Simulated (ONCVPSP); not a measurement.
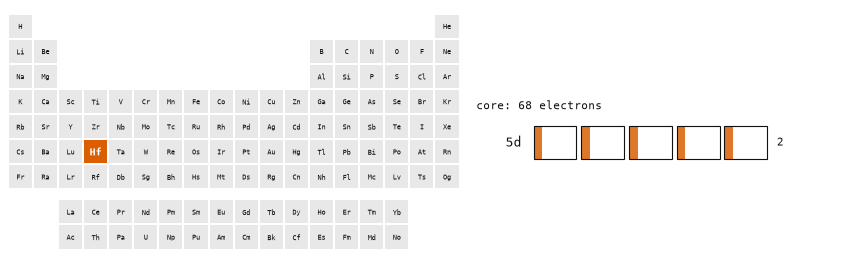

Fig. 1: Left, the place of hafnium in the periodic table; right, the valence shells of the reference configuration: a box for each of the 2l + 1 orbitals, shaded by the share of the shell that is filled, with the electron count at the right.

# Run report: Hf, pseudopotential generation

- system: hafnium (Hf, Z = 72), core [Xe] 4f14, reference valence 5d2 (an ion of charge +2), valence charge 4.
- method: ONCV potential, LDA (Perdew-Zunger), scalar-relativistic, made with ONCVPSP 4.0.1

### Input file
```
# ATOM AND REFERENCE CONFIGURATION
# atsym  z   nc   nv     iexc    psfile
  Hf 72.00   12    1        3      upf
#
#   n    l    f
    1    0    2.00
    2    0    2.00
    2    1    6.00
    3    0    2.00
    3    1    6.00
    3    2   10.00
    4    0    2.00
    4    1    6.00
    4    2   10.00
    4    3   14.00
    5    0    2.00
    5    1    6.00
    5    2    2.00
#
# PSEUDOPOTENTIAL AND OPTIMIZATION
# lmax
    2
#
#   l,   rc,      ep,       ncon, nbas, qcut
    0    2.30    0.04    4    8    2.70
    1    3.35    0.27    3    6    2.40
    2    3.05    0.00    3    7    4.10
#
# LOCAL POTENTIAL
# lloc, lpopt,  rc(5),   dvloc0
    4    3    2.15    0.00
#
# VANDERBILT-KLEINMAN-BYLANDER PROJECTORs
# l, nproj, debl
    0    2    3.00
    1    2    3.10
    2    2    0.80
#
# MODEL CORE CHARGE
# icmod, fcfact, rcfact
    3    3.00    1.40
#
# LOG DERIVATIVE ANALYSIS
# epsh1, epsh2, depsh
   -2.00    5.00    0.02
#
# OUTPUT GRID
# rlmax, drl
    6.00    0.01
#
# TEST CONFIGURATIONS
# ncnf
    4
# nvcnf
#   n    l    f
    2
    5    2    2.00
    6    0    2.00
#
    2
    5    2    2.00
    6    0    1.00
#
    1
    5    2    1.00
#
    1
    5    2    3.00
#
```

Hardware: 1 CPU thread, shared host.

Command:
```bash
oncvpsp.x < Hf.dat > Hf.out
```

### Log (extracts)
```
ONCVPSP  (Optimized Norm-Conservinng Vanderbilt PSeudopotential)
scalar-relativistic version 4.0.1

#   n    l    f        energy (Ha)
    1    0    2.00    -2.3978038E+03
    2    0    2.00    -4.1057609E+02
    2    1    6.00    -3.6071494E+02
    3    0    2.00    -9.3962694E+01
    3    1    6.00    -7.9069425E+01
    3    2   10.00    -6.1412084E+01
    4    0    2.00    -1.9352831E+01
    4    1    6.00    -1.4464547E+01
    4    2   10.00    -8.1476125E+00
    4    3   14.00    -1.1856394E+00
    5    0    2.00    -3.0275627E+00
    5    1    6.00    -1.8701739E+00
    5    2    2.00    -6.2536326E-01

Reference configufation results
  iterations    33
  all-electron total energy (Ha)   -1.50683713D+04

Begin loop to  construct optimized pseudo wave functions
and semi-local pseudopoentials for all angular momenta

WARNING wellstate: moderately localized bound state found for n= 6 l=  0
WARNING scattering state with energy  0.05000000
WARNING will be used for the first projector

   Wellstate for l =  0  n =  7
     eigenvalue =   0.0500
     asymptotic potential =   0.5500
     half-point radius =  4.7529

   Wellstate for l =  0  n =  9
     eigenvalue =   3.0500
     asymptotic potential =   3.5500
     half-point radius =  4.2332

Calculating optimized projector #   1

 for l=   0

    Fraction of norm inside rc  0.144327
    Optimizing pswf for qcut=   2.69 a_B^-1,  ecut=   3.62 Ha
    Residual kinetic energy error=  1.06D-03 Ha
 ERROR pspot:  first pseudo wave function has node,          program will stop
 ERROR pspot: try changing psp parameters for this l
```

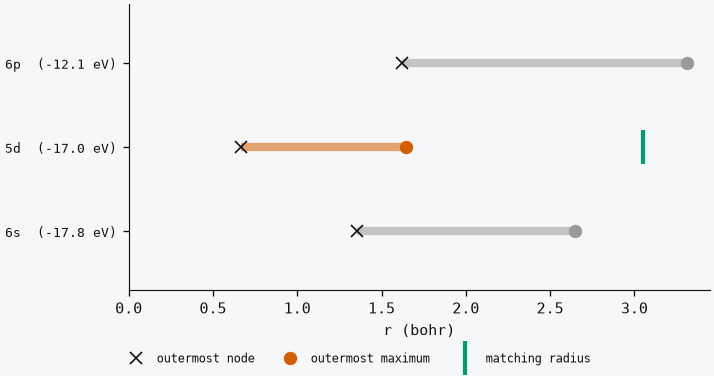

Fig. 2: Outer shells of the all-electron reference atom: each bar runs from the outermost node (or the nucleus) to the outermost maximum of u(r); the tick is the radius chosen for the pseudo-wave. Shells without a tick have no pseudo-wave of their own. Levels, nodes and maxima are from ld1.x, scalar-relativistic.

- Radii against the shells: 5d: 3.05 bohr, outside the maximum.

### Outcome

```
quantity                value
 outcome  ended with an error
```

### Diagnosis

The generator stopped with the message “ERROR pspot: first pseudo wave function has node, program will stop”. In words: the optimised pseudo-wave of the first projector has a node, so the radial equation cannot be inverted for a potential. It was at work on the s channel when it stopped.

Run time: the ONCVPSP run behind this lasted 0.39 s of wall time on one thread (processor not recorded).
